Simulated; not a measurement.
C₂H₄ClF: several calculations on one system

Part 1: Relaxation

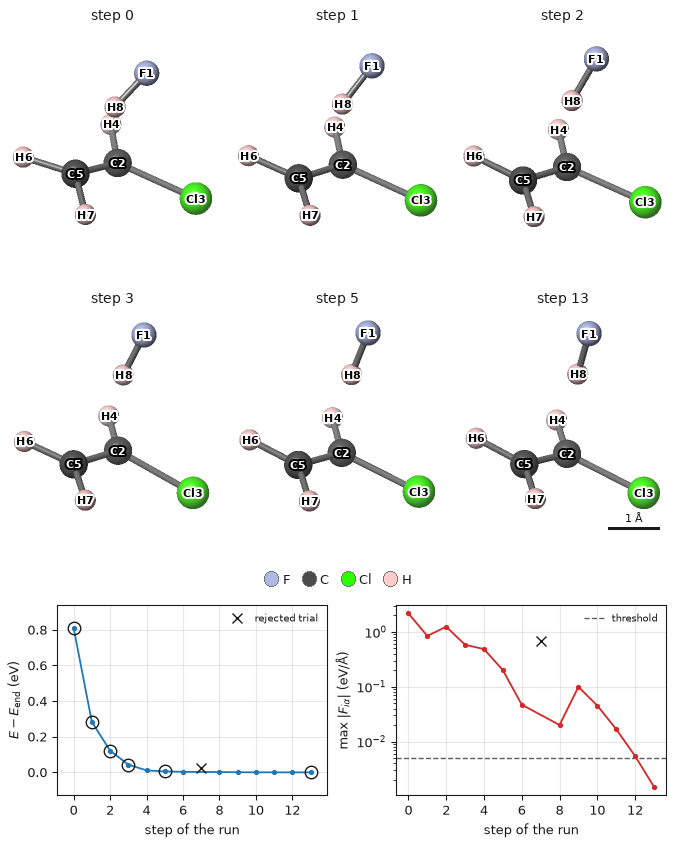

Frames of a relaxation of C$_{2}$H$_{4}$ClF (started from a transition state, displaced along its imaginary mode), marked on the history of the run. A ball-and-stick model, seen from a free direction.

Computed with an electronic-structure code, RKS PBE0-D4/def2-TZVP.

Input file:
```yaml
crystal:
  periodic: [false, false, false]
  atoms:
    - {symbol: F, position_ang: [-1.420065, -0.545484, 1.045787]}
    - {symbol: C, position_ang: [0.588999, -0.448852, -0.078415]}
    - {symbol: Cl, position_ang: [0.303714, -1.760007, -1.140066]}
    - {symbol: H, position_ang: [0.990803, -0.783209, 0.866983]}
    - {symbol: C, position_ang: [0.176196, 0.776092, -0.302277]}
    - {symbol: H, position_ang: [0.556903, 1.588172, 0.318987]}
    - {symbol: H, position_ang: [-0.196342, 1.040380, -1.292226]}
    - {symbol: H, position_ang: [-1.000009, 0.132807, 0.581228]}
basis:
  gaussian: {orbitals: def2-TZVP}
hamiltonian: {xc: pbe0, dispersion: d4}
relax: {f_tol: 0.005, max_steps: 200}
```

Command:
```bash
dft run in.yaml --threads 2 --pin off --events-out ev --progress --plain --max-ram 4352MiB
```

Describe the path.

After 12 accepted moves (13 points after the start) the energy has fallen by 0.811 eV. Largest force component: 2.2 eV/Å at the start, 0.0015 eV/Å at the end. The line search rejected the trial step at point 7 of the run, counted from 0. F1 moves most after the best rigid fit: 0.75 Å. Largest moves by element: F 0.75 Å, H 0.41 Å, Cl 0.28 Å, C 0.21 Å. Some distances before and after: C5–H8 1.606 → 2.176 Å, C2–C5 1.312 → 1.325 Å, C5–H6 1.091 → 1.084 Å, F1–H8 0.923 → 0.930 Å. Among the angles between lasting bonds that change: C2–C5–H7 119.3° → 122.1°. Cost: 37 s on 2 threads of Arm Neoverse V2, on a shared host. From step 0 to 1: F1 moves most (0.19 Å), energy −0.528 eV. From step 1 to 2: F1 moves most (0.19 Å), energy −0.161 eV. From step 2 to 3: F and Cl and H atoms move most (0.20 Å), energy −0.079 eV. From step 3 to 5: F1 moves most (0.08 Å), energy −0.038 eV. From step 5 to 13: F1 moves most (0.13 Å), energy −0.005 eV.

```tsv
step	E − E(0), eV	largest force component, eV/Å	note
0	0.0000	2.1811	
1	-0.5279	0.8454	
2	-0.6890	1.2483	
3	-0.7676	0.5837	
4	-0.8001	0.4873	
5	-0.8059	0.2008	
6	-0.8081	0.0471	
7	-0.7854	0.6729	rejected
8	-0.8095	0.0201	
9	-0.8105	0.0997	
10	-0.8110	0.0453	
11	-0.8111	0.0169	
12	-0.8112	0.0054	
13	-0.8112	0.0015
```

Part 2: Relaxation

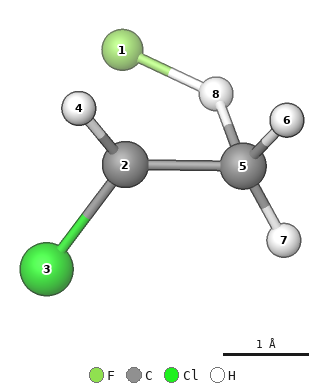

C$_{2}$H$_{4}$ClF, before the relaxation. Style: ball-and-stick. Shown from a free direction.

All numbers below come from an electronic-structure code, RKS SPW92 (LDA)/def2-SVP.

Input
```yaml
crystal:
  periodic: [false, false, false]
  atoms:
    - {symbol: F, position_ang: [-1.223871, -0.721322, 1.043994]}
    - {symbol: C, position_ang: [0.421080, -0.521786, 0.021272]}
    - {symbol: Cl, position_ang: [0.302737, -1.751686, -1.133830]}
    - {symbol: H, position_ang: [0.983453, -0.802582, 0.901166]}
    - {symbol: C, position_ang: [0.077655, 0.802737, -0.272505]}
    - {symbol: H, position_ang: [0.569560, 1.569168, 0.316426]}
    - {symbol: H, position_ang: [-0.185711, 1.047667, -1.293533]}
    - {symbol: H, position_ang: [-0.944703, 0.377703, 0.417011]}
basis:
  gaussian: {orbitals: def2-SVP}
hamiltonian: {xc: lda}
relax: {f_tol: 0.03, max_steps: 60, escape_saddle: false}
```

Launched with:
```bash
dft run in.yaml --threads 2 --pin off --events-out ev --progress --plain --max-ram 4352MiB
```

### Predict the outcome.

Over 14 accepted moves (15 points after the start) the energy falls by 251.5 kJ/mol. Largest force component: 0.78 eV/Å at the start, 0.0017 eV/Å at the end. The line search rejected the trial step at point 4 of the run, counted from 0. The largest move after the best rigid fit is that of H8, 1.03 Å. By element the largest moves are H 1.03 Å, F 0.77 Å, Cl 0.45 Å, C 0.35 Å. Near-neighbour distances that change, for instance: F1–H8 1.296 → 2.608 Å, F1–C2 1.947 → 1.349 Å, C5–H8 1.304 → 1.110 Å, C2–Cl3 1.691 → 1.789 Å. New bonds form: F1–C2 (1.95 → 1.35 Å). Bond angles that change, for instance: C2–C5–H8 76.9° → 109.3°, Cl3–C2–C5 121.8° → 110.2°, H4–C2–C5 123.0° → 113.0°. The run took 13 s on 2 threads of Arm Neoverse V2 (shared host).

The structure at the end:

```xyz
8

F    -0.5472   -0.9197    1.3609
C     0.1955   -0.6150    0.2766
Cl   -0.1308   -1.8117   -1.0123
H     1.2719   -0.7415    0.5367
C    -0.1308    0.7609   -0.2022
H     0.0649    1.4948    0.6084
H     0.4810    1.0256   -1.0874
H    -1.2042    0.8066   -0.4807
```

The end point in the same view:

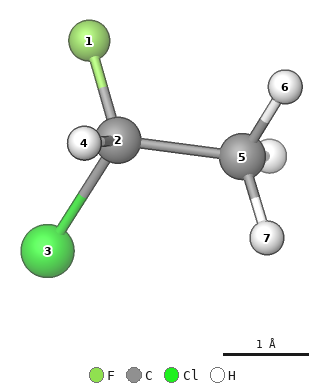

Part 3: Reaction

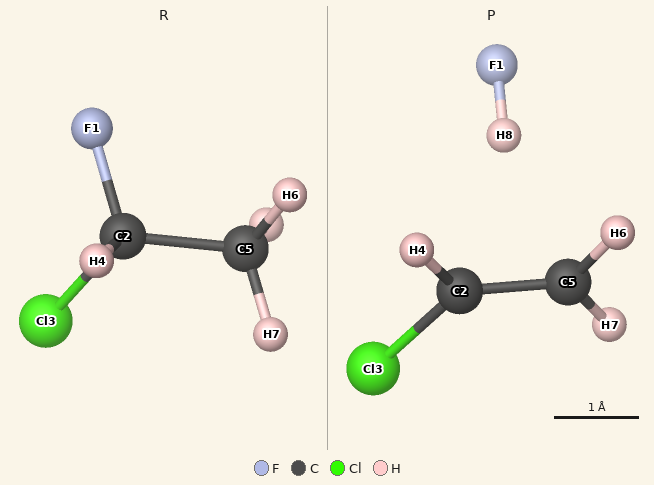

Reactant (R) and product (P) of one elementary step of C2H4ClF. A ball-and-stick model, seen face on.

Stationary points at PBE0-D4/def2-TZVP, single-point energies with CAM-B3LYP-D4, PBE0-D4, RPA@PBE (def2-TZVPP where no basis is named). The energies are electronic, without zero-point or thermal terms, and both ends are the minima reached downhill from the saddle, with any fragments still in contact.

### Predict the saddle point between them and the barrier.

Counted by bonded pieces, R holds C₂H₄ClF and P holds C₂H₃Cl + HF. From R over the saddle to P, a bond forms: F1–H8 (2.62 → 1.30 → 0.93 Å). Bonds break: F1–C2 (1.36 → 1.95 → 3.18 Å), C5–H8 (1.09 → 1.30 → 2.18 Å). The saddle has one imaginary mode, 1752i cm⁻¹. With CAM-B3LYP-D4 the barrier is 65.5 kcal/mol from R and 47.9 kcal/mol from P, and P lies 17.6 kcal/mol above R.

```tsv
level	barrier from R (kcal/mol)	barrier from P (kcal/mol)	P less R (kcal/mol)
CAM-B3LYP-D4	65.5	47.9	17.6
PBE0-D4	64.5	46.4	18.0
RPA@PBE	65.9	50.5	15.4
```

The saddle point in the same view, with dashed sticks for the bonds that form or break:

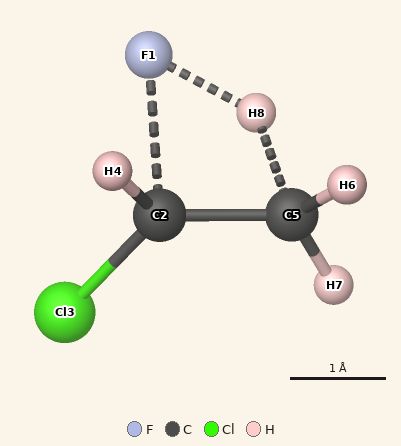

Part 4: Reaction

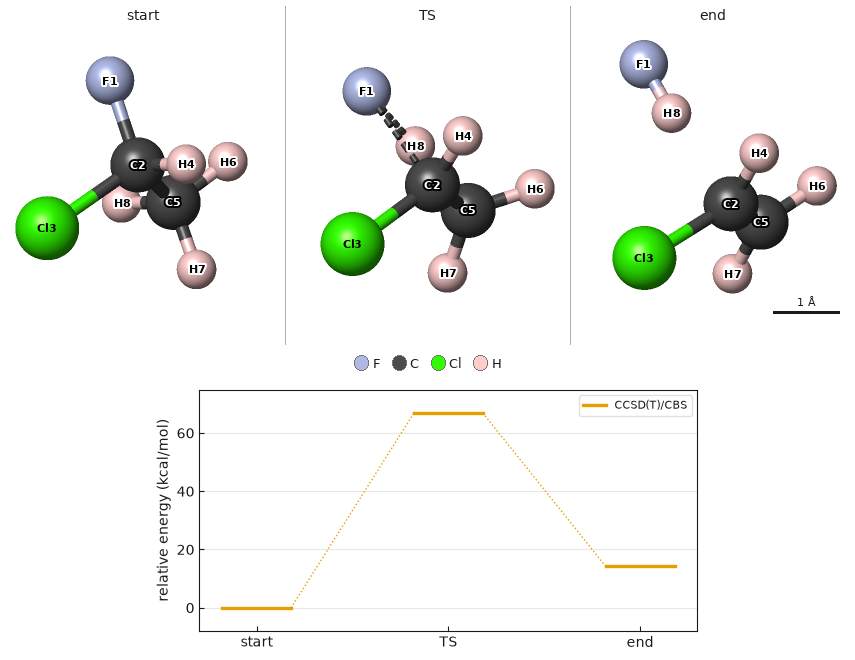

A reaction step of C$_{2}$H$_{4}$ClF, with its energy diagram. A ball-and-stick model, seen from a free direction. Dashed sticks mark bonds that form or break.

Stationary points at PBE0-D4/def2-TZVP, single-point energies with CCSD(T)/CBS (def2-TZVPP where no basis is named). The energies are electronic, without zero-point or thermal terms, and both ends are the minima reached downhill from the saddle, with any fragments still in contact. CCSD(T)/CBS stands for a frozen-core estimate: MP2 correlation extrapolated from def2-TZVPP and def2-QZVPP, CCSD(T) minus MP2 from the smaller set.

**What happens, and what does it cost?**

Counted by bonded pieces, the start holds C₂H₄ClF and the end holds C₂H₃Cl + HF. From the start over the saddle to the end, a bond forms: F1–H8 (2.62 → 1.30 → 0.93 Å). Bonds break: F1–C2 (1.36 → 1.95 → 3.18 Å), C5–H8 (1.09 → 1.30 → 2.18 Å). The saddle has one imaginary mode, 1752i cm⁻¹. With CCSD(T)/CBS the barrier is 66.8 kcal/mol from the start and 52.6 kcal/mol from the end, and the end lies 14.2 kcal/mol above the start.

Part 5: Path

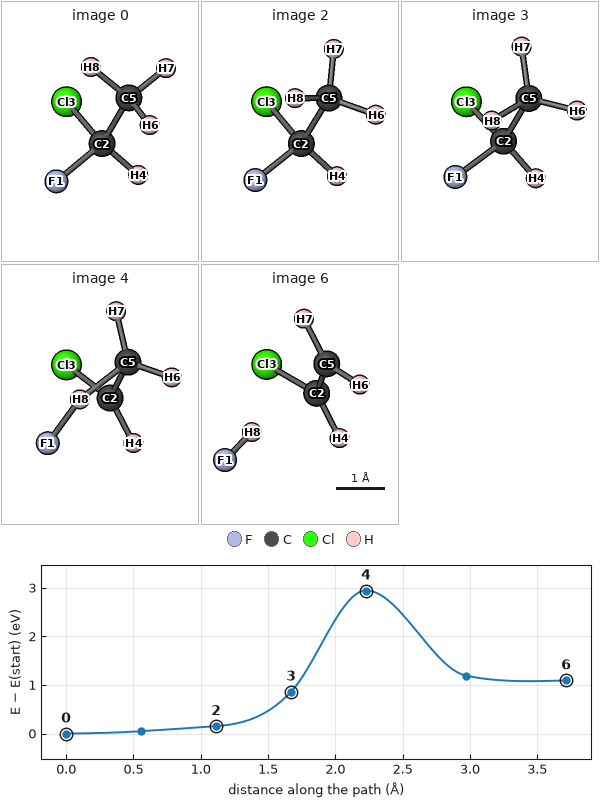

NEB run on C$_{2}$H$_{4}$ClF. Images are numbered from 0 (start) to 6 (end). Style: ball-and-stick. Shown from a free direction.

Computed with RKS PBE0-D4/def2-SVP. Set-up: 5 movable images; climbing image.

Read off the barrier and say what moves.

Answer. Breaking: C5–H8 (1.09 → 1.34 at the top → 2.18 Å), F1–C2 (1.36 → 1.90 at the top → 3.18 Å). Forming: F1–H8 (2.62 → 1.25 at the top → 0.93 Å). The highest point, image 4, lies 2.94 eV above the start and 1.85 eV above the end; the end is at +1.09 eV relative to the start. The band converged in 15 iterations. The largest component of the band force went from 4.6 to 0.021 eV/Å. The climbing image converged on the top of the path. The largest force component is 0.47 eV/Å at the start and 0.30 eV/Å at the end; unless such forces sit on atoms held in place, that end is no minimum, and the barrier measured from it can be far off.

Cost: 2.1 min on 2 threads of Arm Neoverse V2 (shared host).
